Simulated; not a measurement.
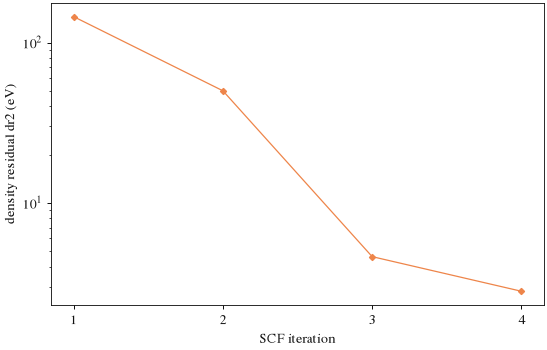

The plot shows the SCF iterations of a calculation: density residual dr2.

MnMoN3 (5 atoms in the cell), run with an electronic-structure code.

```
crystal:
  lattice:
    - [3.9343188682, 0.0, 0.0]
    - [0.0, 3.9343188682, 0.0]
    - [0.0, 0.0, 3.9343188682]
  atoms:
    - { symbol: Mn, position: [0.0, 0.0, 0.0], spin: 4.87, spin_axis: [0, 0, 1] }
    - { symbol: Mo, position: [0.5, 0.5, 0.5] }
    - { symbol: "N", position: [0.0, 0.5, 0.5], spin: 0.25, spin_axis: [0, 0, -1] }
    - { symbol: "N", position: [0.5, 0.0, 0.5], spin: 0.25, spin_axis: [0, 0, -1] }
    - { symbol: "N", position: [0.5, 0.5, 0.0], spin: 0.25, spin_axis: [0, 0, -1] }
basis:
  ecutwfc: 420
  ecutrho_ratio: 9
kpoints:
  mp_grid: { grid: [10, 10, 10] }
hamiltonian:
  xc: pbe
  pseudopotentials: { kind: paw_fr }
scf:
  occupations: { method: gaussian, width: 0.1 }
output:
  forces: true
  eigenvalues: true
  stress: true
magnetization:
  noncollinear: true
  spin_orbit: true
```

Launched with:
```bash
dft run input.yaml --threads 1 --pin off --max-ram 2560MiB --backend cpu --events-out ev --progress --plain --runs-dir out
```

Was self-consistency reached?

Answer. It was still iterating, at step 4, when the time limit ended it. The residual is still falling at the last step (down to 2.8).

Cost: the run behind this (5 atoms in its input) was stopped at its time limit after 94 s of wall time on one thread of Arm Neoverse V1, with a peak memory of 0.99 GiB. The host was shared, so the time is rough. The program was a development build.
